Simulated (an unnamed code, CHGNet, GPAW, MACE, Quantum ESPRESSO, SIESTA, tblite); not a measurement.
**Running AlP(100) slab, H on both faces (108 atoms) with GPAW**

Wanted: GPAW inputs and outputs for AlP(100) slab, H on both faces (108 atoms), checked against a plane-wave reference.

Main program and level: GPAW 26.7.0; the method is named at each step.

**1. Starting point**

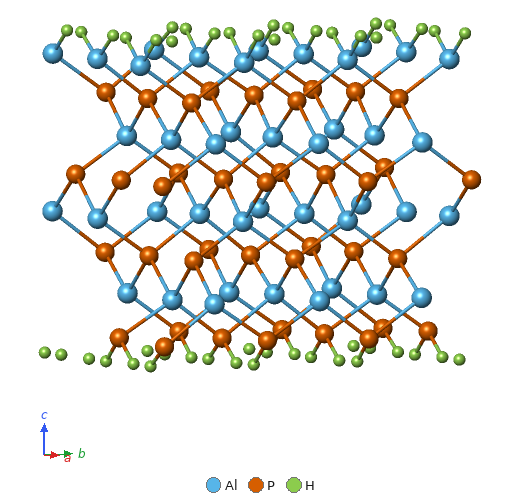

The starting structure, seen from the side, with the c axis up (aluminium blue, phosphorus orange, hydrogen green). Bonds to atoms that aren't drawn are left out. Some periodic images of atoms are drawn too.

The cell holds 108 atoms: 36 Al, 36 P and 36 H. Cell: a = 11.589 Å, b = 11.589 Å, c = 21.292 Å, α = 90.0°, β = 90.0°, γ = 90.0°. It derives from AlP (zinc-blende). Zinc-blende AlP (a = 5.463 Å), (100) slab of 8 atomic planes, 3 x 3 surface cells, H on the broken bonds of both faces, 10 Å of vacuum; displaced by a Gaussian of 0.02 Å. Then every atom was moved at random, 0.03 Å r.m.s. a Cartesian component (hydrogen 0.6 of that). Regions: slab, 72 atoms (36 Al and 36 P); hydrogen, 36 atoms (36 H). Vacuum lies along c.

The yardstick, on the same geometry:

| Property | Result |
| --- | --- |
| method | Kohn-Sham DFT, PBE, PAW, plane waves (unnamed code); cutoff 420 eV, Γ point, fermi-dirac smearing of 0.05 eV; PAW set soft_2 |
| r.m.s. force component | 0.642 eV/Å |
| longest force | 3.687 eV/Å |
| SCF cycles | 21 |
| time | 40 s on 4 threads of Arm Neoverse V2, shared host |
| CPU time | 2.6 min |

**2. PBE, LCAO dzp, h 0.2 Å**

Method: Kohn-Sham DFT, PBE, PAW, atomic orbitals (dzp).

The input, run.py:

```python
import numpy as np
from ase.io import read
from gpaw import GPAW, FermiDirac

atoms = read("structure.xyz")
atoms.calc = GPAW(
    mode="lcao",
    basis="dzp",
    h=0.2,
    xc="PBE",
    kpts={"size": (1, 1, 1), "gamma": True},
    occupations=FermiDirac(0.05),
    maxiter=200,
    symmetry={"point_group": False},
    txt="gpaw.txt",
)
energy = atoms.get_potential_energy(force_consistent=True)
forces = atoms.get_forces()
print(f"energy {energy:.6f} eV")
print("forces (eV/A)")
for i, (a, f) in enumerate(zip(atoms, forces)):
    print(f"{i:4d} {a.symbol:2s} {f[0]:10.5f} {f[1]:10.5f} {f[2]:10.5f}")
print(f"Fermi level {atoms.calc.get_fermi_level():.4f} eV")
for k in range(len(atoms.calc.get_ibz_k_points())):
    for s in range(atoms.calc.get_number_of_spins()):
        e = atoms.calc.get_eigenvalues(kpt=k, spin=s)
        n = np.searchsorted(e, atoms.calc.get_fermi_level())
        print(f"k {k} spin {s} levels about the Fermi level:", np.round(e[max(n - 6, 0):n], 4).tolist(), "|", np.round(e[n:n + 6], 4).tolist())
```

The input, structure.xyz:

```xyz
108
Lattice="11.58877 0.00000 0.00000 0.00000 11.58877 0.00000 0.00000 0.00000 21.29230" Properties=species:S:1:pos:R:3 pbc="T T T"
Al 3.07705 1.97218 7.18189
P 3.13523 3.87725 5.82302
Al 1.15273 3.90994 9.86813
P 1.21983 1.92953 8.50968
Al 3.08273 1.94541 12.61292
P 3.06372 3.89105 11.29471
Al 1.12191 3.81131 15.45757
P 1.18588 1.97994 14.03205
Al 3.09861 5.77700 7.14101
P 3.09096 7.76876 5.81024
Al 1.17777 7.73226 9.91157
P 1.17359 5.84225 8.52927
Al 3.07241 5.85465 12.66934
P 3.09200 7.70560 11.23637
Al 1.15737 7.71430 15.33897
P 1.21624 5.86114 13.99479
Al 3.08377 9.63792 7.19446
P 3.10081 11.54508 5.78043
Al 1.15030 11.57405 9.96480
P 1.16305 9.69088 8.55631
Al 3.13975 9.69760 12.68702
P 3.12086 0.00997 11.33410
Al 1.18275 11.57567 15.40902
P 1.15691 9.74268 13.97478
Al 6.97273 1.98620 7.12802
P 7.00912 3.83252 5.77618
Al 5.01678 3.85373 9.97757
P 5.00334 1.95456 8.56760
Al 6.94353 1.94691 12.65827
P 6.92649 3.92164 11.25958
Al 4.99198 3.83449 15.38007
P 4.97842 1.91342 13.99628
Al 6.93159 5.82996 7.25429
P 6.92255 7.71024 5.84963
Al 5.04169 7.76494 9.90198
P 4.95826 5.78430 8.50713
Al 6.93066 5.77016 12.66807
P 6.96056 7.74802 11.34326
Al 5.06649 7.73017 15.41541
P 5.07380 5.86658 14.03184
Al 6.88570 9.70003 7.15741
P 6.97146 11.58019 5.86347
Al 5.06035 0.00232 9.88921
P 5.02188 9.62946 8.55972
Al 6.98606 9.56328 12.66253
P 6.99707 0.05586 11.30408
Al 5.03996 0.00058 15.40519
P 4.96799 9.71637 14.07229
Al 10.89414 1.88086 7.16912
P 10.88869 3.86625 5.87540
Al 8.85115 3.82777 9.88027
P 8.95453 1.93857 8.57271
Al 10.82345 1.96233 12.68233
P 10.88186 3.83055 11.33964
Al 8.86506 3.86346 15.37155
P 8.86668 1.89279 14.02311
[... 48 atom lines left out ...]
H 9.70594 11.58158 5.00688
H 0.42832 0.00684 5.05032
H 10.13218 0.02410 16.29138
H 7.55901 11.57475 16.25135
```

The run is started by

```
$ OMP_NUM_THREADS=1 python run.py > output.txt
```

Log:

```text
energy -449.207750 eV
forces (eV/A)
   0 Al    0.67149   -0.56199   -0.02504
   1 P    -1.53795   -0.16826    0.53382
   2 Al    0.14208   -0.34924    0.56814
   3 P    -0.49492   -0.12800    0.21677
   4 Al   -0.14046    0.24836    0.52722
   5 P     0.03016    0.14284   -0.48446
   6 Al    1.39449    0.84671   -1.57653
   7 P    -0.13251   -0.68632   -0.36974
   8 Al   -0.29722    0.43931    0.39118
   9 P    -0.97456   -0.51719    1.38418
  10 Al   -0.46177    0.18962    0.50012
  11 P     0.20230   -0.14340   -0.67249
  12 Al    0.81456   -0.35314    0.06680
  13 P     0.23911    0.78476   -0.02384
  14 Al    0.17306    0.81501    0.03094
  15 P    -1.04249   -1.08393   -0.08044
  16 Al    0.09060    0.37519    0.41228
  17 P    -0.18561    0.43290    2.24527
  18 Al    0.45300    0.36549    0.20502
  19 P     0.14225   -0.19461   -0.36788
  20 Al   -0.52676   -0.55767   -0.23309
  21 P    -0.01903   -0.09262   -1.22446
  22 Al   -0.67281    0.58185   -0.75162
  23 P     0.23215   -0.81622   -0.04650
[...]
100 H    -0.59447   -0.01993   -0.82222
 101 H     1.14129   -0.02463   -1.40496
 102 H     0.05092    0.02212    0.41672
 103 H     0.40849   -0.01194    0.71524
 104 H    -2.43144   -0.07578   -2.29341
 105 H     0.70300   -0.05859   -1.08124
 106 H     0.37633    0.00564    0.65484
 107 H     0.20221   -0.04287    0.25668
Fermi level 2.0445 eV
k 0 spin 0 levels about the Fermi level: [0.1869, 0.4496, 0.5097, 1.4858, 2.0341, 2.0378] | [2.0751, 2.114, 2.1192, 2.1672, 2.1917, 2.2203]
```

gpaw.txt:

```text
Input parameters:
  mode=LCAO(),
  basis={'default': 'dzp'},
  h=0.2,
  kpts=MonkhorstPack(size=(1, 1, 1), gamma=True),
  maxiter=200,
  occupations=Occupations(name='fermi-dirac', width=0.05, fixmagmom=False),
  symmetry=Symmetry(point_group=False),
  xc=XC(name='PBE')
Unit cell  # Å
| periodic |         x |         y |         z |   lengths |    angles |
|----------|-----------|-----------|-----------|-----------|-----------|
|      yes | 11.588770 |  0.000000 |  0.000000 | 11.588770 | 90.000000 |
|      yes |  0.000000 | 11.588770 |  0.000000 | 11.588770 | 90.000000 |
|      yes |  0.000000 |  0.000000 | 21.292300 | 21.292300 | 90.000000 |
Number of symmetries: 1
Symmetry operations  # r_c * U_cc + t_c -> r_c
|   | kind |            matrix            |
|---|------|------------------------------|
| 0 |  E   |  1, 0, 0,  0, 1, 0,  0, 0, 1 |
BZ-sampling:
  Number of BZ points: 1
  Number of IBZ points: 1
  Monkhorst-Pack size: [1, 1, 1]
  Monkhorst-Pack shift: [0, 0, 0]
[... lines left out ...]
  Fermi-Dirac:
[... lines left out ...]
    Stencil: 6*3+1=19 point O(h^6) finite-difference Laplacian
xc functional:
  name: PBE with 2 nearest neighbor stencil
interpolation: tri-quintic # 5. degree polynomial
convergence criteria:
- Maximum [total energy] change in last 3 cyles: 0.0005 eV / valence electron
- Maximum integral of absolute [dens]ity change: 0.0001 electrons / valence electron
- Maximum integral of absolute [eigenst]ate change: 4e-08 eV^2 / valence electron
maximum number of iterations: 200
SCF iterations
|iter     |      energy | eigst |  dens |
|---------|-------------|-------|-------|
|iter:   1| -468.292054 |      c|       |
|iter:   2| -461.020231 |      c| -0.76 |
|iter:   3| -458.304056 |      c| -0.79 |
|iter:   4| -462.449614 |      c| -1.15 |
[...]
|iter:  10| -449.276481c|      c| -1.87 |
|iter:  11| -449.315438c|      c| -1.96 |
|iter:  12| -449.034690 |      c| -2.07 |
|iter:  13| -449.035570 |      c| -2.52 |
|iter:  14| -449.038222c|      c| -2.58 |
[...]
|iter:  19| -449.020926c|      c| -3.89 |
|iter:  20| -449.020725c|      c| -4.00 |
|iter:  21| -449.020722c|      c| -4.42c|
Converged in 21 steps
Energy contributions relative to reference atoms: (reference = -573077.775090)
Energy contributions:
  Kinetic:         720.105486
  Coulomb:        -640.775824
  Zero:             -0.743010
  External:          0.000000
  Xc:             -527.420347
  Entropy:          -0.374054
  Spinorbit:         0.000000
  ----------------------------
  Free energy:    -449.207750
  Extrapolated:   -449.020722
dipole moment: (68.151629, 28.498885, -5.440304)  # |e|*Ang
Fermi level: 2.045
Eigenvalues  # (at kpt = [0.000, 0.000, 0.000])
| band index |      eig [eV] | occ [0-2] |
|------------|---------------|-----------|
|          0 |       -12.957 |     2.000 |
|        ... |               |           |
|        154 |         0.134 |     2.000 |
|        155 |         0.186 |     2.000 |
[...]
|        169 |         2.306 |     0.011 |
|        ... |               |           |
|        198 |         3.932 |     0.000 |
Gap: 0.037 eV
Transition (v -> c):
  (s=0, k=0, n=161, [0.00, 0.00, 0.00]) -> (s=0, k=0, n=162, [0.00, 0.00, 0.00])
No difference between direct/indirect transitions
```

Banners, paths, timers and routine set-up lines are dropped from the logs unmarked, and long logs keep their key lines alone; longer cuts are marked.

Compared with the plane-wave run:

| Quantity | Value |
| --- | --- |
| r.m.s. force component | 0.7014 eV/Å |
| r.m.s. difference of force components | 112.2 meV/Å |
| longest difference of force vectors | 519.3 meV/Å |
| force difference over r.m.s. force | 17.47 % |
| slope of forces against the reference's | 1.082 |
| correlation of force components | 0.9899 |

Length of the force difference by element (eV/Å):

```
element  atoms   mean  most
     Al     36  0.051  0.10
      H     36   0.21  0.52
      P     36   0.13  0.46
```

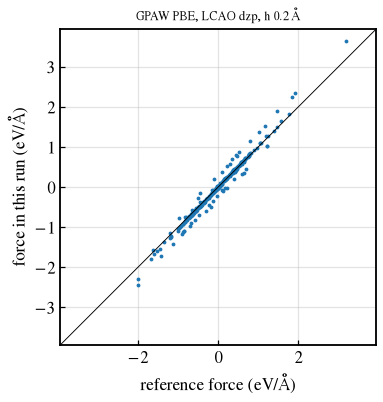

Force components against those of the reference; the line marks equality.

Local excerpt of 9 atoms (numbers count through the whole input) about Al69, picked at random; x, y, z are measured from there.

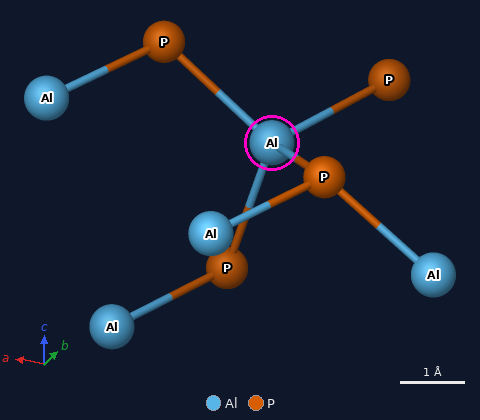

The atoms of the table, within 3.8 Å (arrows a, b, c point along x, y, z); some may hide others; the central atom is ringed.

```csv
atom,x,y,z,distance (Å),bonds,Fx,Fy,Fz (eV/Å)
Al69,0.00,0.00,0.00,0.00,4,-0.77,-0.59,0.60
P70,-0.08,1.88,-1.33,2.31,4,0.37,0.65,-0.07
P24,1.86,0.06,1.38,2.32,4,0.23,-0.82,-0.05
P62,-0.10,-2.00,-1.32,2.40,4,0.42,0.85,-0.93
P72,-2.01,-0.02,1.43,2.46,4,0.72,-0.57,-0.72
Al19,1.86,1.89,-2.63,3.73,4,0.45,0.37,0.21
Al67,-1.95,1.85,-2.66,3.79,4,-0.58,0.22,-0.17
Al11,1.88,-1.95,-2.69,3.82,4,-0.46,0.19,0.50
Al21,3.85,0.01,0.09,3.85,4,-0.53,-0.56,-0.23
```

Atoms are counted from 1 here, from 0 in the log.

Forces lie 17 % from the reference's.

**3. PBE, LCAO sz(dzp), h 0.2 Å**

Method: Kohn-Sham DFT, PBE, PAW, atomic orbitals (sz(dzp)).

run.py: that of step 2 with these lines changed.

```diff
@@ -7,3 +7,3 @@
     mode="lcao",
-    basis="dzp",
+    basis="sz(dzp)",
     h=0.2,
```

structure.xyz is that of step 2.

Log:

```text
energy -388.736410 eV
forces (eV/A)
   0 Al    0.82307   -0.83459   -0.03954
   1 P    -1.91825   -0.15393    1.96661
   2 Al    0.17641   -0.44855    0.67832
   3 P    -0.57317   -0.11930    0.31499
   4 Al   -0.21377    0.30048    0.70880
   5 P    -0.01279    0.23644   -0.56012
[...]
105 H     3.30783   -0.12441   -2.13825
 106 H     0.82313    0.03005    0.92080
 107 H     0.08292   -0.04415    0.43177
Fermi level 1.6196 eV
k 0 spin 0 levels about the Fermi level: [-0.2391, -0.0018, 0.061, 1.4199, 1.5709, 1.5789] | [1.6748, 1.6985, 1.7147, 1.7696, 1.9377, 1.9685]
```

gpaw.txt:

```text
Input parameters:
  mode=LCAO(),
  basis={'default': 'sz(dzp)'},
  h=0.2,
  kpts=MonkhorstPack(size=(1, 1, 1), gamma=True),
  maxiter=200,
  occupations=Occupations(name='fermi-dirac', width=0.05, fixmagmom=False),
[... lines left out ...]
  Fermi-Dirac:
[... lines left out ...]
convergence criteria:
- Maximum [total energy] change in last 3 cyles: 0.0005 eV / valence electron
[... lines left out ...]
Converged in 21 steps
[... lines left out ...]
  Free energy:    -388.736410
[... lines left out ...]
Fermi level: 1.620
[... lines left out ...]
|        ... |               |           |
|        198 |         4.465 |     0.000 |
Gap: 0.096 eV
Transition (v -> c):
  (s=0, k=0, n=161, [0.00, 0.00, 0.00]) -> (s=0, k=0, n=162, [0.00, 0.00, 0.00])
No difference between direct/indirect transitions
```

Compared with the plane-wave run:

```
r.m.s. force component                  : 1.229 eV/Å
r.m.s. difference of force components   : 823 meV/Å
longest difference of force vectors     : 3893 meV/Å
force difference over r.m.s. force      : 128.2 %
slope of forces against the reference's : 1.51
correlation of force components         : 0.7889
```

This is a coarse setting, run to see what it loses.

Against the first run (17 %), the force difference from the reference is 128 %, with 324 basis functions against 1116: the smaller basis costs accuracy.

**4. LDA, LCAO dzp, h 0.2 Å**

Method: Kohn-Sham DFT, LDA, PAW, atomic orbitals (dzp).

run.py: that of step 3 with these lines changed.

```diff
@@ -7,5 +7,5 @@
     mode="lcao",
-    basis="sz(dzp)",
+    basis="dzp",
     h=0.2,
-    xc="PBE",
+    xc="LDA",
     kpts={"size": (1, 1, 1), "gamma": True},
```

structure.xyz is that of step 3.

Log:

```text
energy -489.114852 eV
forces (eV/A)
   0 Al    0.65412   -0.56800    0.01099
   1 P    -1.53021   -0.15284    0.80859
   2 Al    0.14334   -0.33671    0.54667
   3 P    -0.47757   -0.10928    0.20688
   4 Al   -0.13205    0.23608    0.47378
   5 P     0.03499    0.12883   -0.45819
   6 Al    1.37234    0.78989   -1.84128
   7 P    -0.13116   -0.65970   -0.34363
   8 Al   -0.27941    0.43584    0.41000
   9 P    -0.97897   -0.49815    1.68058
  10 Al   -0.43429    0.17279    0.46354
  11 P     0.18202   -0.13772   -0.63017
  12 Al    0.77021   -0.33945    0.01891
  13 P     0.22526    0.74754   -0.01980
  14 Al    0.17138    0.77519   -0.27031
  15 P    -0.99645   -1.02199   -0.07365
  16 Al    0.09580    0.37843    0.41520
  17 P    -0.15936    0.40229    2.51236
  18 Al    0.43591    0.34576    0.17255
  19 P     0.12931   -0.20050   -0.34178
  20 Al   -0.51044   -0.51795   -0.25454
  21 P    -0.02190   -0.08404   -1.15059
  22 Al   -0.65367    0.55675   -1.04205
  23 P     0.22798   -0.78170   -0.04072
[...]
100 H    -0.77823   -0.01451   -0.83609
 101 H     1.27007   -0.02254   -1.40355
 102 H    -0.08586    0.01801    0.39474
 103 H     0.52140   -0.01272    0.68882
 104 H    -2.63068   -0.07501   -2.28001
 105 H     0.93990   -0.06204   -1.06196
 106 H     0.49662    0.01138    0.63494
 107 H     0.09368   -0.03944    0.23631
Fermi level 1.8514 eV
k 0 spin 0 levels about the Fermi level: [-0.0091, 0.2371, 0.2969, 1.312, 1.8446, 1.8482] | [1.8851, 1.9073, 1.9323, 1.9718, 1.9966, 2.015]
```

gpaw.txt:

```text
Input parameters:
  mode=LCAO(),
  basis={'default': 'dzp'},
  h=0.2,
  kpts=MonkhorstPack(size=(1, 1, 1), gamma=True),
  maxiter=200,
  occupations=Occupations(name='fermi-dirac', width=0.05, fixmagmom=False),
  symmetry=Symmetry(point_group=False),
  xc=XC(name='LDA')
Unit cell  # Å
| periodic |         x |         y |         z |   lengths |    angles |
[... lines left out ...]
  Fermi-Dirac:
[... lines left out ...]
convergence criteria:
- Maximum [total energy] change in last 3 cyles: 0.0005 eV / valence electron
[... lines left out ...]
Converged in 21 steps
[... lines left out ...]
  Free energy:    -489.114852
  Extrapolated:   -488.922411
dipole moment: (68.040224, 28.631345, -5.130309)  # |e|*Ang
Fermi level: 1.851
Eigenvalues  # (at kpt = [0.000, 0.000, 0.000])
| band index |      eig [eV] | occ [0-2] |
|------------|---------------|-----------|
|          0 |       -13.025 |     2.000 |
|        ... |               |           |
|        154 |        -0.070 |     2.000 |
|        155 |        -0.037 |     2.000 |
[...]
|        169 |         2.089 |     0.017 |
|        ... |               |           |
|        198 |         3.626 |     0.000 |
Gap: 0.037 eV
Transition (v -> c):
  (s=0, k=0, n=161, [0.00, 0.00, 0.00]) -> (s=0, k=0, n=162, [0.00, 0.00, 0.00])
No difference between direct/indirect transitions
```

Against the reference:

* r.m.s. force component: 0.7193 eV/Å
* r.m.s. difference of force components: 172.3 meV/Å
* longest difference of force vectors: 746.8 meV/Å
* force difference over r.m.s. force: 26.83 %
* slope of forces against the reference's: 1.092
* correlation of force components: 0.9744

Against the first run (17 %), the force difference from the reference is 27 %; the model has changed, so this is no error of the program alone.

(Continued in part 2 of 2.)

[Also dropped from logs without a mark: logging warnings of Python, and SIESTA's first energy breakdown and zero terms.]

[Logs are printed without paths, hosts, clocks, repeated set-up lines and the standing remarks that a program may print on its own settings, such as how far it seeks lower states.]

[Hosts, paths, dates, database ids (printed as entryN), source tags and the programs' standing remarks are cut or masked in the printed files.]

[This study's Quantum ESPRESSO runs used version 7.5.]
